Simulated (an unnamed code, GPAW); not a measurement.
**Geometry or basis: what sets the conductance of an Ir chain with a Pd atom on top of one atom**

How well does an Ir chain with a Pd atom on top of one atom conduct once its atoms have relaxed, and how much do cheaper levels lose?

Method: unnamed-code plane waves; relaxation of the junction with the lead ends held, in the first sound run; inputs show where later runs differ, in GPAW 26.7.0 and the unnamed code.

## Step 1: Starting point

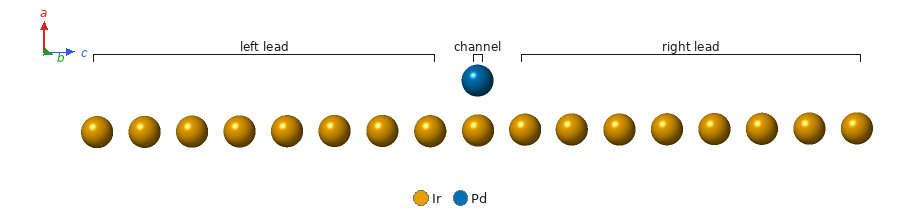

The cell as given, from the side, with the c axis across the page (iridium orange, palladium blue).

The cell holds 18 atoms: 17 Ir and 1 Pd. Its edges and angles: a = 9.000 Å, b = 9.000 Å, c = 39.100 Å, α = 90.0°, β = 90.0°, γ = 90.0°. Regions: left lead, 8 atoms (8 Ir); channel, 2 atoms (1 Ir and 1 Pd); right lead, 8 atoms (8 Ir). Vacuum lies along a and b. The structure is stacked along c, and the current runs across the ab planes.

## Step 2: Relaxing the atoms

Transmission follows bond lengths closely, so the atoms between the held lead ends are relaxed first, from a slightly shaken start that lets symmetry break.

The input, input.yaml:

```yaml
crystal:
  lattice:
    - [9.0, 0.0, 0.0]
    - [0.0, 9.0, 0.0]
    - [0.0, 0.0, 39.1]
  atoms:
    - { symbol: Ir, position: [0.5, 0.5, 0.0294117647] }
    - { symbol: Ir, position: [0.5, 0.5, 0.0882352941] }
    - { symbol: Ir, position: [0.5, 0.5, 0.1470588235] }
    - { symbol: Ir, position: [0.5, 0.5, 0.2058823529] }
    - { symbol: Ir, position: [0.5, 0.5, 0.2647058824] }
    - { symbol: Ir, position: [0.5, 0.5, 0.3235294118] }
    - { symbol: Ir, position: [0.4985588666, 0.4962330108, 0.3828699568] }
    - { symbol: Ir, position: [0.4963072847, 0.5067130519, 0.441885508] }
    - { symbol: Ir, position: [0.4988024569, 0.5019017191, 0.5012365134] }
    - { symbol: Pd, position: [0.7650021207, 0.4969224511, 0.5008171921] }
    - { symbol: Ir, position: [0.5017258021, 0.4990681632, 0.5596615331] }
    - { symbol: Ir, position: [0.5016892477, 0.5035874695, 0.6172435557] }
    - { symbol: Ir, position: [0.5, 0.5, 0.6764705882] }
    - { symbol: Ir, position: [0.5, 0.5, 0.7352941176] }
    - { symbol: Ir, position: [0.5, 0.5, 0.7941176471] }
    - { symbol: Ir, position: [0.5, 0.5, 0.8529411765] }
    - { symbol: Ir, position: [0.5, 0.5, 0.9117647059] }
    - { symbol: Ir, position: [0.5, 0.5, 0.9705882353] }
kpoints:
  mp_grid: { grid: [1, 1, 2] }
hamiltonian:
  xc: pbe
scf:
  occupations: { method: fermi_dirac, width: 0.1 }
relax:
  f_tol: 0.03
  max_steps: 80
  constraints: [{ sites: [0, 1, 2, 3, 4, 5, 12, 13, 14, 15, 16, 17] }]
```

Run with:

```
> dft run input.yaml --threads 4 --pin off --max-ram 8192MiB --backend cpu --events-out ev --progress --plain --runs-dir out
```

Numbers of over 12 decimals in the logs are rounded to 6 here.

The program printed:

```text
Engine: dft, aarch64-unknown-linux-gnu
Pseudopotentials: kind: paw
Pseudopotential: Ir, paw, valence charge 17, recommended cutoff 420 eV (normal), Ir.paw
Pseudopotential: Pd, paw, valence charge 18, recommended cutoff 420 eV (normal), Pd.paw
Functional definition: PBE
  parameter kappa = 0.804
  parameter beta = 0.066725
  exchange = pbe_x(kappa = kappa, mu = beta*pi^2/3)
  correlation = pbe_c(beta = beta)
Crystal: 18 atoms, lattice volume = 3167.100 Å³
Basis set: ecut = 420 eV, 61855 PW (Γ), exchange–correlation on 128×128×540 points (8 copies of the dense FFT grid, shifted against one another)
Bands: 185, of which v1, the nominal top of the filled ones, is band 154 counted from 1 (153 counted from 0)
Symmetry: 1 space group operations
Space group: P1 (ITA 1), of the structure as read, at distance tolerance 1.5e-4 Å
k-points: 2
Non-local potential: Ir, projectors of the file, l = 0: 3, l = 1: 2, l = 2: 2, l = 3: 1
Non-local potential: Pd, projectors of the file, l = 0: 2, l = 1: 2, l = 2: 2, l = 3: 1
PAW form: soft (Blöchl's): semilocal exchange-correlation on the pseudo side does not see the compensation charge
PAW one-centre angular grid: Ir, 590 points (default); XC on 64 Gauss nodes
PAW one-centre angular grid: Pd, 590 points (default); XC on 64 Gauss nodes
Initial density: superposition of atomic densities (neutral atoms: chi_scale 0, normalization atom), corrected by the library's trained network
Initial wavefunctions: pseudopotential atomic-orbital guess
Functional: x = pbe(κ = 0.804, μ = 0.219515), c = pbe(β = 0.066725)
SCF iter   1: F=—  HF=-209807.871325 eV  |F-HF|=—  |Δ(HF+E_count)|=         —  Δρ=1.98e-2  dr2=7.72e1  ethr=1.77e-3  ⟨swp⟩=6.0  Hψ=1383  notcnv=0  defer=2
preconditioner: auto → LDOS  [metal: Δε(μ)=0.020 eV  Ē_g=3.743 eV  σ=0.100 eV  W_gap=0.05  n_scr=346 (ndim 8)  ℏωp=8.4 eV  f_vac=0.747  D(μ)=55.75/eV (n_scr^D=322)  β→1.0]
SCF iter   2: F=—  HF=-209807.533464 eV  |F-HF|=—  |Δ(HF+E_count)|=   3.38e-1  Δρ=1.12e-2  dr2=3.49e0  ethr=1.77e-3  ⟨swp⟩=2.0  Hψ=755  notcnv=0  defer=7
SCF iter   3: F=—  HF=-209807.269973 eV  |F-HF|=—  |Δ(HF+E_count)|=   2.63e-1  Δρ=3.89e-3  dr2=1.36e0  ethr=1.14e-3  ⟨swp⟩=2.0  Hψ=692  notcnv=0  defer=7
SCF iter   4: F=—  HF=-209807.248209 eV  |F-HF|=—  |Δ(HF+E_count)|=   2.18e-2  Δρ=1.57e-3  dr2=1.68e-1  ethr=4.43e-4  ⟨swp⟩=3.0  Hψ=440  notcnv=0  defer=5
SCF iter   5: F=—  HF=-209807.243490 eV  |F-HF|=—  |Δ(HF+E_count)|=   4.72e-3  Δρ=1.18e-3  dr2=9.73e-2  ethr=5.46e-5  ⟨swp⟩=1.0  Hψ=365  notcnv=0  defer=5
SCF iter   6: F=—  HF=-209807.237104 eV  |F-HF|=—  |Δ(HF+E_count)|=   6.39e-3  Δρ=5.83e-4  dr2=1.97e-2  ethr=3.17e-5  ⟨swp⟩=1.0  Hψ=365  notcnv=0  defer=5
SCF iter   7: F=—  HF=-209807.237483 eV  |F-HF|=—  |Δ(HF+E_count)|=   3.79e-4  Δρ=1.73e-4  dr2=1.52e-3  ethr=6.43e-6  ⟨swp⟩=2.0  Hψ=368  notcnv=0  defer=5
SCF iter   8: F=—  HF=-209807.237675 eV  |F-HF|=—  |Δ(HF+E_count)|=   1.92e-4  Δρ=7.70e-5  dr2=3.64e-4  ethr=4.94e-7  ⟨swp⟩=2.0  Hψ=458  notcnv=0  defer=5
SCF iter   9: F=—  HF=-209807.237673 eV  |F-HF|=—  |Δ(HF+E_count)|=   1.85e-6  Δρ=3.96e-5  dr2=1.02e-4  ethr=1.19e-7  ⟨swp⟩=1.5  Hψ=370  notcnv=0  defer=5
SCF iter  10: F=-209807.237664 eV  HF=-209807.237669 eV  |F-HF|=4.84e-6  |Δ(HF+E_count)|=   3.75e-6  Δρ=1.66e-5  dr2=1.54e-5  ethr=7.33e-9  ⟨swp⟩=3.0  Hψ=1232  notcnv=0
SCF 1 converged in 10 iterations: F = -209807.237664 eV  dr2 = 1.54e-5
  greatest PAW one-centre occupation: 1.000 electrons in one spin orbital (limit 2), on the Ir atom at site 10 (counted from 0), in its partial waves of l = 1
relax step   1: F+E_penalty+E_count = -209807.23766414 eV  Δ(F+E_penalty+E_count) = +0.000e0 eV  max|allowed force component| = 9.566e-1 eV/Å  Δτ_max = 0.0000 Å  (10 SCF iters, dr2 threshold 2.25e-5 eV, accepted)
Initial density: handed on by an earlier stage of this run
Initial wavefunctions: those handed on with the density
iter 1 solved again at ethr=3.78e-4 eV; its pass at ethr=3.10e-3 eV (dr2=1.16e0 eV) is discarded
SCF iter   1: F=—  HF=-209807.621341 eV  |F-HF|=—  |Δ(HF+E_count)|=         —  Δρ=5.78e-3  dr2=1.15e0  ethr=3.78e-4  ⟨swp⟩=1.0  Hψ=1404  notcnv=0  defer=6
preconditioner: auto → LDOS  [metal: Δε(μ)=0.004 eV  Ē_g=3.635 eV  σ=0.100 eV  W_gap=0.01  n_scr=346 (ndim 8)  ℏωp=8.4 eV  f_vac=0.760  D(μ)=59.90/eV (n_scr^D=346)  β→1.0]
SCF iter   2: F=—  HF=-209807.533187 eV  |F-HF|=—  |Δ(HF+E_count)|=   8.82e-2  Δρ=2.68e-3  dr2=2.67e-1  ethr=3.73e-4  ⟨swp⟩=2.0  Hψ=692  notcnv=0  defer=6
SCF iter   3: F=—  HF=-209807.527848 eV  |F-HF|=—  |Δ(HF+E_count)|=   5.34e-3  Δρ=1.74e-3  dr2=2.18e-1  ethr=8.71e-5  ⟨swp⟩=2.0  Hψ=723  notcnv=0  defer=6
SCF iter   4: F=—  HF=-209807.510517 eV  |F-HF|=—  |Δ(HF+E_count)|=   1.73e-2  Δρ=8.69e-4  dr2=4.76e-2  ethr=7.09e-5  ⟨swp⟩=2.0  Hψ=434  notcnv=0  defer=6
SCF iter   5: F=—  HF=-209807.511869 eV  |F-HF|=—  |Δ(HF+E_count)|=   1.35e-3  Δρ=3.90e-4  dr2=9.77e-3  ethr=1.55e-5  ⟨swp⟩=2.0  Hψ=415  notcnv=0  defer=7
SCF iter   6: F=—  HF=-209807.511346 eV  |F-HF|=—  |Δ(HF+E_count)|=   5.23e-4  Δρ=1.45e-4  dr2=1.78e-3  ethr=3.18e-6  ⟨swp⟩=2.0  Hψ=523  notcnv=0  defer=7
SCF iter   7: F=—  HF=-209807.511302 eV  |F-HF|=—  |Δ(HF+E_count)|=   4.40e-5  Δρ=6.14e-5  dr2=2.74e-4  ethr=5.79e-7  ⟨swp⟩=2.0  Hψ=395  notcnv=0  defer=7
SCF iter   8: F=—  HF=-209807.511304 eV  |F-HF|=—  |Δ(HF+E_count)|=   2.35e-6  Δρ=3.16e-5  dr2=7.61e-5  ethr=8.93e-8  ⟨swp⟩=2.0  Hψ=408  notcnv=0  defer=7
SCF iter   9: F=-209807.511293 eV  HF=-209807.511307 eV  |F-HF|=1.42e-5  |Δ(HF+E_count)|=   3.09e-6  Δρ=1.50e-5  dr2=1.67e-5  ethr=1.86e-8  ⟨swp⟩=4.0  Hψ=1005  notcnv=0
SCF 2 converged in 9 iterations: F = -209807.511293 eV  dr2 = 1.67e-5
  greatest PAW one-centre occupation: 1.000 electrons in one spin orbital (limit 2), on the Ir atom at site 5 (counted from 0), in its partial waves of l = 1
relax step   2: F+E_penalty+E_count = -209807.51129328 eV  Δ(F+E_penalty+E_count) = -2.736e-1 eV  max|allowed force component| = 9.393e-1 eV/Å  Δτ_max = 0.1964 Å  (9 SCF iters, dr2 threshold 5.72e-5 eV, accepted)
iter 1 solved again at ethr=4.88e-4 eV; its pass at ethr=3.10e-3 eV (dr2=1.50e0 eV) is discarded
SCF iter   1: F=—  HF=-209807.972903 eV  |F-HF|=—  |Δ(HF+E_count)|=         —  Δρ=6.22e-3  dr2=1.43e0  ethr=4.88e-4  ⟨swp⟩=1.0  Hψ=1190  notcnv=0  defer=7
preconditioner: auto → LDOS  [metal: Δε(μ)=0.013 eV  Ē_g=3.635 eV  σ=0.100 eV  W_gap=0.03  n_scr=346 (ndim 8)  ℏωp=8.4 eV  f_vac=0.760  D(μ)=59.18/eV (n_scr^D=346)  β→1.0]
SCF iter   2: F=—  HF=-209807.874173 eV  |F-HF|=—  |Δ(HF+E_count)|=   9.87e-2  Δρ=2.73e-3  dr2=3.32e-1  ethr=4.64e-4  ⟨swp⟩=2.0  Hψ=685  notcnv=0  defer=7
[...]
relax step   8: F+E_penalty+E_count = -209808.60800058 eV  Δ(F+E_penalty+E_count) = -3.843e-2 eV  max|allowed force component| = 2.036e-1 eV/Å  Δτ_max = 0.1952 Å  (7 SCF iters, dr2 threshold 1.74e-5 eV, accepted)
relax step   9: F+E_penalty+E_count = -209808.63145441 eV  Δ(F+E_penalty+E_count) = -2.345e-2 eV  max|allowed force component| = 1.143e-1 eV/Å  Δτ_max = 0.2000 Å  (7 SCF iters, dr2 threshold 2.83e-5 eV, accepted)
relax step  10: F+E_penalty+E_count = -209808.63906254 eV  Δ(F+E_penalty+E_count) = -7.608e-3 eV  max|allowed force component| = 6.468e-2 eV/Å  Δτ_max = 0.1473 Å  (8 SCF iters, dr2 threshold 4.11e-6 eV, accepted)
relax step  11: F+E_penalty+E_count = -209808.63971877 eV  Δ(F+E_penalty+E_count) = -6.562e-4 eV  max|allowed force component| = 5.397e-2 eV/Å  Δτ_max = 0.0483 Å  (7 SCF iters, dr2 threshold 1.32e-6 eV, accepted)
relax step  12: F+E_penalty+E_count = -209808.64136388 eV  Δ(F+E_penalty+E_count) = -1.645e-3 eV  max|allowed force component| = 3.187e-2 eV/Å  Δτ_max = 0.0694 Å  (7 SCF iters, dr2 threshold 9.33e-7 eV, accepted)
relax step  13: F+E_penalty+E_count = -209808.64239174 eV  Δ(F+E_penalty+E_count) = -1.028e-3 eV  max|allowed force component| = 3.353e-2 eV/Å  Δτ_max = 0.0897 Å  (8 SCF iters, accepted)
relax step  14: F+E_penalty+E_count = -209808.64233932 eV  Δ(F+E_penalty+E_count) = +5.242e-5 eV  max|allowed force component| = 2.647e-1 eV/Å  Δτ_max = 0.1955 Å  (9 SCF iters, rejected (line search))
relax step  15: F+E_penalty+E_count = -209808.64406167 eV  Δ(F+E_penalty+E_count) = -1.670e-3 eV  max|allowed force component| = 5.566e-2 eV/Å  Δτ_max = 0.0964 Å  (9 SCF iters, accepted)
relax step  16: F+E_penalty+E_count = -209808.64584529 eV  Δ(F+E_penalty+E_count) = -1.784e-3 eV  max|allowed force component| = 1.117e-1 eV/Å  Δτ_max = 0.0960 Å  (7 SCF iters, dr2 threshold 3.10e-6 eV, accepted)
relax step  17: F+E_penalty+E_count = -209808.64653575 eV  Δ(F+E_penalty+E_count) = -6.905e-4 eV  max|allowed force component| = 2.363e-1 eV/Å  Δτ_max = 0.1488 Å  (6 SCF iters, dr2 threshold 1.25e-5 eV, accepted)
relax step  18: F+E_penalty+E_count = -209808.64878919 eV  Δ(F+E_penalty+E_count) = -2.253e-3 eV  max|allowed force component| = 7.855e-2 eV/Å  Δτ_max = 0.0156 Å  (5 SCF iters, dr2 threshold 5.58e-5 eV, accepted)
relax step  19: F+E_penalty+E_count = -209808.65348096 eV  Δ(F+E_penalty+E_count) = -4.692e-3 eV  max|allowed force component| = 1.228e-2 eV/Å  Δτ_max = 0.1646 Å  (9 SCF iters, accepted)
relax step  20: F+E_penalty+E_count = -209808.65142993 eV  Δ(F+E_penalty+E_count) = +2.051e-3 eV  max|allowed force component| = 2.543e-1 eV/Å  Δτ_max = 0.1951 Å  (9 SCF iters, rejected (line search))
relax step  21: F+E_penalty+E_count = -209808.65472747 eV  Δ(F+E_penalty+E_count) = -1.247e-3 eV  max|allowed force component| = 2.785e-2 eV/Å  Δτ_max = 0.0951 Å  (9 SCF iters, accepted)
relax step  22: F+E_penalty+E_count = -209808.65436746 eV  Δ(F+E_penalty+E_count) = +3.600e-4 eV  max|allowed force component| = 1.110e-1 eV/Å  Δτ_max = 0.0976 Å  (9 SCF iters, rejected (line search))
relax step  23: F+E_penalty+E_count = -209808.65533028 eV  Δ(F+E_penalty+E_count) = -6.028e-4 eV  max|allowed force component| = 2.371e-2 eV/Å  Δτ_max = 0.0472 Å  (8 SCF iters, accepted)
relax step  24: F+E_penalty+E_count = -209808.65576489 eV  Δ(F+E_penalty+E_count) = -4.346e-4 eV  max|allowed force component| = 4.192e-2 eV/Å  Δτ_max = 0.0482 Å  (8 SCF iters, accepted)
relax step  25: F+E_penalty+E_count = -209808.65593019 eV  Δ(F+E_penalty+E_count) = -1.653e-4 eV  max|allowed force component| = 2.721e-2 eV/Å  Δτ_max = 0.0174 Å  (5 SCF iters, dr2 threshold 1.27e-6 eV, accepted)
iter 1 solved again at ethr=1.88e-10 eV; its pass at ethr=3.10e-3 eV (dr2=5.78e-7 eV) is discarded
SCF iter   1: F=—  HF=-209808.656012 eV  |F-HF|=—  |Δ(HF+E_count)|=         —  Δρ=3.81e-6  dr2=5.81e-7  ethr=1.88e-10  ⟨swp⟩=1.0  Hψ=868  notcnv=0  defer=6
preconditioner: auto → LDOS  [metal: Δε(μ)=0.037 eV  Ē_g=3.536 eV  σ=0.100 eV  W_gap=0.09  n_scr=346 (ndim 8)  ℏωp=8.4 eV  f_vac=0.758  D(μ)=54.78/eV (n_scr^D=322)  β→1.0]
SCF iter   2: F=—  HF=-209808.655931 eV  |F-HF|=—  |Δ(HF+E_count)|=   8.17e-5  Δρ=2.75e-6  dr2=3.61e-7  ethr=1.88e-10  ⟨swp⟩=2.5  Hψ=629  notcnv=0  defer=6
SCF iter   3: F=-209808.655930 eV  HF=-209808.655931 eV  |F-HF|=4.69e-8  |Δ(HF+E_count)|=   5.94e-8  Δρ=1.30e-6  dr2=8.45e-8  ethr=3.26e-11  ⟨swp⟩=2.0  Hψ=1313  notcnv=0
SCF 26 converged in 3 iterations: F = -209808.655930 eV  dr2 = 8.45e-8
relax step  26: F+E_penalty+E_count = -209808.65593048 eV  Δ(F+E_penalty+E_count) = -2.852e-7 eV  max|allowed force component| = 2.738e-2 eV/Å  Δτ_max = 0.0000 Å  (3 SCF iters, accepted)
SCF converged after 3 iterations
Free energy (F): -209808.655930 eV
Harris-Foulkes:  -209808.655931 eV  (|F-HF|=4.69e-8)
Internal energy: -209806.927454 eV  (E = F + TS)
E sigma→0 (E₀):  -209807.791692 eV
Entropy (-TS):   -1.728476 eV (-96.026 meV/atom)
Fermi energy:    -3.186699 eV
--- Per-component energies (eV) ---
  E_band       = -9786.149145
  E_kinetic    = 11031.908500
  E_local      = -98891.141717  (includes V_loc(G=0)·N_el)
  E_nonlocal   = 1519.976366
  E_hartree    = 43025.142984
  E_xc         = -4641.786488
  E_vxc        = -5197.363121  (∫ρ·V_xc dr)
  E_paw        = -160566.369445  (= ΣΔE_a)
  E_vpaw       = -4299.818224  (= ΣTr[D̂ρ^β])
  E_aug_tail   = 0.001319  (compensation charges beyond the density's cutoff)
  E_ewald      = -1284.658973
  E_smearing   = -1.728476  (= −TS)
  E_closure    = -0.000000  (closes the sum)
  Σ components = -209808.655930   (vs F -209808.655930, Δ=0.00e0)
--- Forces (eV/Å), atoms counted from 1 ---
  atom   1  Ir     0.00171490    -0.01159682     0.04322707
  atom   2  Ir     0.00209614    -0.00778283    -0.03304270
  atom   3  Ir    -0.00691201     0.02547580    -0.12504213
  atom   4  Ir    -0.00299464    -0.01061678     0.24897005
  atom   5  Ir    -0.03768005    -0.17001251     0.35298459
  atom   6  Ir     0.04219244     0.17096611     1.44666120
  atom   7  Ir     0.00123182     0.00869346     0.00338215
  atom   8  Ir    -0.00419916    -0.01124402    -0.00401802
  atom   9  Ir     0.02737690     0.01924849    -0.00754611
  atom  10  Pd    -0.02225496    -0.00679870     0.00404045
  atom  11  Ir    -0.00289101    -0.00946533     0.00094988
  atom  12  Ir     0.00211785     0.00288468    -0.00534347
  atom  13  Ir     0.05214353     0.17267946    -1.44015726
  atom  14  Ir    -0.04480489    -0.16890199    -0.35539662
  atom  15  Ir    -0.00226682    -0.01011823    -0.24323158
  atom  16  Ir    -0.00696877     0.02521831     0.12565969
  atom  17  Ir     0.00163637    -0.00673117     0.02903801
  atom  18  Ir     0.00032166    -0.01202180    -0.04113847
  max |Σ_I F_I| component: 1.41e-4 eV/Å
--- Relaxed structure (26 steps of the walk, 23 accepted, 0 SCFs on fresh bases) ---
  F+E_penalty+E_count = -209808.65593048 eV   max|allowed force component| = 2.738e-2 eV/Å
  atoms:
    - { symbol: Ir, position: [0.5, 0.5, 0.029412] }
    - { symbol: Ir, position: [0.5, 0.5, 0.088235] }
    - { symbol: Ir, position: [0.5, 0.5, 0.147059] }
    - { symbol: Ir, position: [0.5, 0.5, 0.2058823529] }
    - { symbol: Ir, position: [0.5, 0.5, 0.2647058824] }
    - { symbol: Ir, position: [0.5, 0.5, 0.323529] }
    - { symbol: Ir, position: [0.489712, 0.436133, 0.384724] }
    - { symbol: Ir, position: [0.497038, 0.511808, 0.443432] }
    - { symbol: Ir, position: [0.437423, 0.415282, 0.500158] }
    - { symbol: Pd, position: [0.677022, 0.547271, 0.499199] }
    - { symbol: Ir, position: [0.497572, 0.511683, 0.556573] }
    - { symbol: Ir, position: [0.487067, 0.436942, 0.615299] }
    - { symbol: Ir, position: [0.5, 0.5, 0.676471] }
    - { symbol: Ir, position: [0.5, 0.5, 0.735294] }
    - { symbol: Ir, position: [0.5, 0.5, 0.794118] }
    - { symbol: Ir, position: [0.5, 0.5, 0.852941] }
    - { symbol: Ir, position: [0.5, 0.5, 0.911765] }
    - { symbol: Ir, position: [0.5, 0.5, 0.970588] }
```

Elapsed: 7.9 min, on 4 threads of Arm Neoverse V1, shared host; peak memory 4.9 GiB.

The steps of the relaxation (22 of 26):

```tsv
step	energy less that of the first step (eV)	largest force component (eV/Å)
1	0.0000	0.9566
2	-0.2736	0.9393
3	-0.6064	1.0374
5	-1.1569	0.4482
6	-1.2697	0.2394
7	-1.3319	0.2467
8	-1.3703	0.2036
9	-1.3938	0.1143
11	-1.4021	0.0540
12	-1.4037	0.0319
13	-1.4047	0.0335
14	-1.4047	0.2647
15	-1.4064	0.0557
16	-1.4082	0.1117
18	-1.4111	0.0786
19	-1.4158	0.0123
20	-1.4138	0.2543
21	-1.4171	0.0278
22	-1.4167	0.1110
24	-1.4181	0.0419
25	-1.4183	0.0272
26	-1.4183	0.0274
```

Relaxation steps 14, 20, 22 were tried and not accepted.

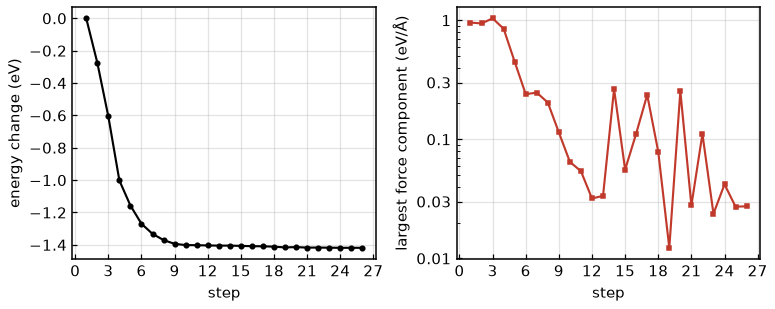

Energy and largest force along the relaxation.

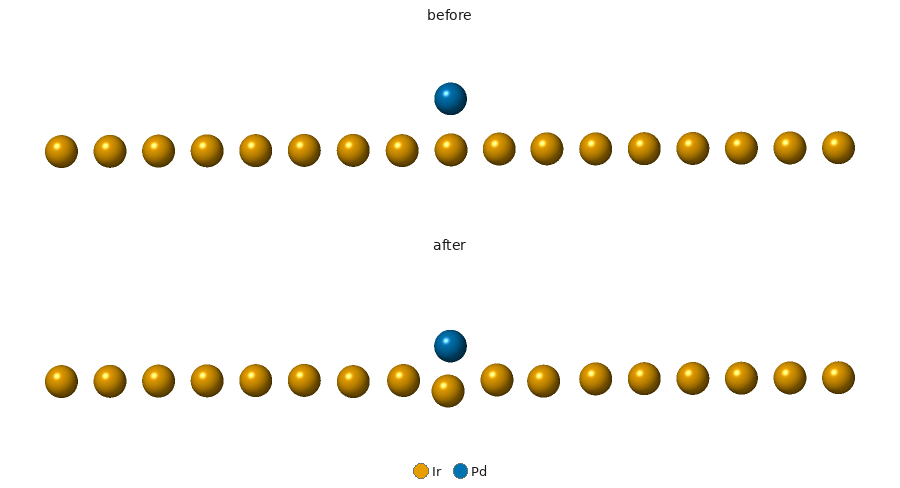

Before and after, at one scale.

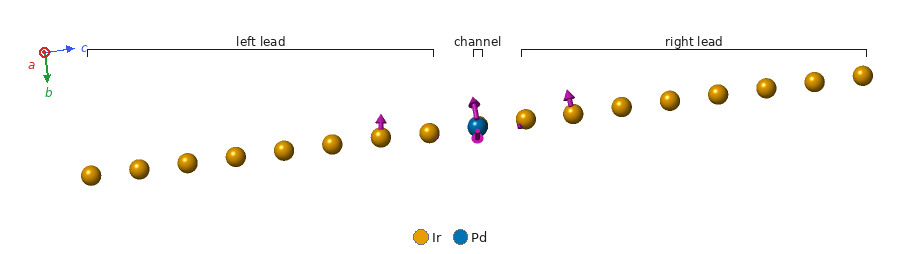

Displacements in the relaxation, exaggerated; the longest in the cell stands for 0.96 Å.

The atoms that moved most (Å):

```tsv
atom	dx	dy	dz	length
Ir9	-0.552	-0.780	-0.042	0.956
Pd10	-0.792	0.453	-0.063	0.915
Ir12	-0.132	-0.600	-0.076	0.619
Ir7	-0.080	-0.541	0.073	0.552
Ir11	-0.037	0.114	-0.121	0.170
Ir8	0.007	0.046	0.060	0.076
```

This step gave:

```
free energy         : -209808.6559 eV
smearing term TS    : 1.728 eV
symmetry operations : 1
```

The relaxation lowered the energy of the cell by 1.42 eV.

[end of part 1 of 3]

[Logs are printed without paths, hosts, clocks, repeated set-up lines and the standing remarks that a program may print on its own settings, such as how far it seeks lower states.]

[Hosts, paths, dates, database ids (printed as entryN), source tags and the programs' standing remarks are cut or masked in the printed files.]
